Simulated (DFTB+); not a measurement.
**Single-point calculation, with input and output: C2H9FGe2**

C2H9FGe2, computed with GFN2-xTB, R-SCC, dispersion built in (DFTB+ 25.1).

The geometry: force field.

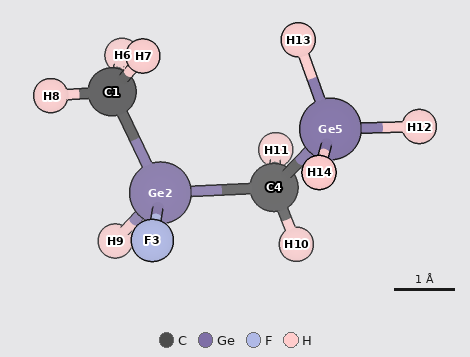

Fig. 1: The structure (ball-and-stick view, seen at a tilt; atoms are numbered from 1 in the order of the input). Sticks mark near contacts. Bond lengths as drawn: C–Ge 1.89 to 1.98 Å, C–H 1.04 to 1.16 Å, F–Ge 1.73 Å and Ge–H 1.53 to 1.61 Å.

**Results in brief**

```tsv
quantity	value
outcome	converged
Mermin free energy	−17.460920 hartree
basis functions	39
HOMO	−11.31 eV
LUMO	−3.78 eV
dipole moment	2.90 D
hardware	1 thread of Intel Xeon (Sapphire Rapids), 32 GiB of memory available, shared host
peak memory	0.072 GiB
```

**Notes**

Settings noted for this run: mixer.

**Input file (dftb_in.hsd)**
```
Geometry {
  TypeNames {
    "C" "Ge" "F" "H"
  }
  TypesAndCoordinates [Angstrom] {
    1 -1.510200 -0.888000 0.997700
    2 0.315800 -1.134000 0.570300
    3 1.277300 -0.570000 1.894900
    1 0.872700 -0.155000 -1.052300
    2 0.596000 1.739800 -0.778300
    4 -2.178800 -1.129600 0.115900
    4 -1.702800 0.232300 1.211400
    4 -1.799700 -1.434100 1.863800
    4 0.566800 -2.628300 0.390300
    4 1.856300 -0.385300 -1.285200
    4 0.128200 -0.487100 -1.858700
    4 1.063700 2.515800 -2.016600
    4 -0.941600 2.099000 -0.483500
    4 1.443500 2.195300 0.459200
  }
}
Hamiltonian = xTB {
  Method = "GFN2-xTB"
  MaxSCCIterations = 100
  Mixer = Broyden {}
}
Options {
  WriteResultsTag = Yes
}
ParserOptions {
  ParserVersion = 14
}
```

Run as:
```bash
dftb+ > run.log
```

**What the program printed**
```
|  DFTB+ development version (commit: a23bfb2)

Reading input file 'dftb_in.hsd'
Parser version: 14

--------------------------------------------------------------------------------

Processed input in HSD format written to 'dftb_pin.hsd'

Starting initialization...
--------------------------------------------------------------------------------
OpenMP threads:              1
Chosen random seed:          168061124
Current stacksize:           unlimited
Mode:                        Static calculation
Self consistent charges:     Yes
SCC-tolerance:                 0.100000E-04
Max. scc iterations:                    100
Shell resolved Hubbard:      Yes
Spin polarisation:           No
Nr. of up electrons:            16.000000
Nr. of down electrons:          16.000000
Periodic boundaries:         No
Electronic solver:           Relatively robust
Mixer:                       Broyden mixer
Mixing parameter:                  0.200000
Nr. of chrg. vec. in memory:            100
Max. SCC-cycles:                        100
tblite library version:      0.3.0
-> parametrization:          GFN2-xTB
-> repulsion:                Yes
-> dispersion:               Yes
-> halogen bonding:          No
-> electrostatics:           Yes
   -> isotropic:             Yes
   -> anisotropic:           Yes
   -> third-order:           Yes
Electronic temperature:              0.950045E-03 H      0.258520E-01 eV
Initial charges:             Set automatically (system chrg:   0.000E+00)
Included shells:             C:  s, p
                            Ge:  s, p, d
                             F:  s, p
                             H:  s
Extra options:
                             Mulliken analysis

--------------------------------------------------------------------------------

***  Geometry step: 0

 iSCC Total electronic   Diff electronic      SCC error
    1   -0.17516097E+02    0.00000000E+00    0.14959063E+01
    2   -0.17576081E+02   -0.17516097E+02    0.13117759E+01
    3   -0.17581496E+02   -0.59984500E-01    0.58832872E+00
    4   -0.17580517E+02   -0.54148484E-02    0.44842585E+00
    5   -0.17575450E+02    0.97970634E-03    0.10413517E+00
    6   -0.17576798E+02    0.50662875E-02    0.29584329E-01
    7   -0.17576924E+02   -0.13480317E-02    0.21674606E-01
    8   -0.17577310E+02   -0.12537329E-03    0.63550038E-02
    9   -0.17577372E+02   -0.38667405E-03    0.43189543E-02
   10   -0.17577390E+02   -0.61754815E-04    0.20195727E-02
   11   -0.17577400E+02   -0.18106193E-04    0.65912760E-03
   12   -0.17577399E+02   -0.92730090E-05    0.35426950E-03
   13   -0.17577397E+02    0.41620699E-06    0.98620242E-04
   14   -0.17577396E+02    0.23581902E-05    0.83299883E-04
   15   -0.17577396E+02    0.54551281E-06    0.57951700E-05

Total Energy:                      -17.4609203799 H         -475.1358 eV
Extrapolated to 0K:                -17.4609203799 H         -475.1358 eV
Total Mermin free energy:          -17.4609203799 H         -475.1358 eV
Force related energy:              -17.4609203799 H         -475.1358 eV

--------------------------------------------------------------------------------
--------------------------------------------------------------------------------
SCC                                    +       0.03 ( 87.2%)       0.06 ( 89.2%)
--------------------------------------------------------------------------------
Missing                                +       0.00 ( 12.8%)       0.01 ( 10.8%)
Total                                  =       0.03 (100.0%)       0.06 (100.0%)
--------------------------------------------------------------------------------
```

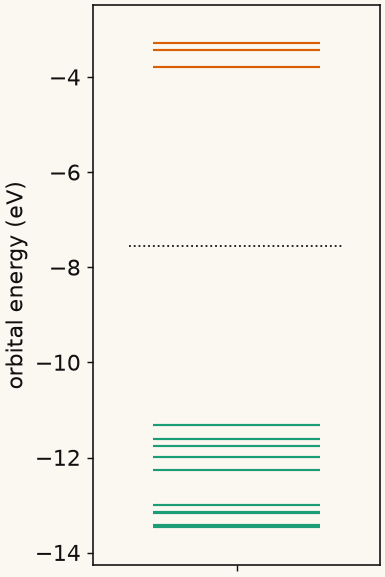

Fig. 2: Orbital energies near the frontier; the dotted line parts filled from empty levels, and levels within 0.02 eV of each other stand side by side. Highest filled −11.31 eV, lowest empty −3.78 eV, 7.53 eV apart.

Cost: the DFTB+ run behind this (14 atoms in its input) took 0.15 s on one thread of Intel Xeon Platinum 8488C (Sapphire Rapids). The machine was shared with other jobs.
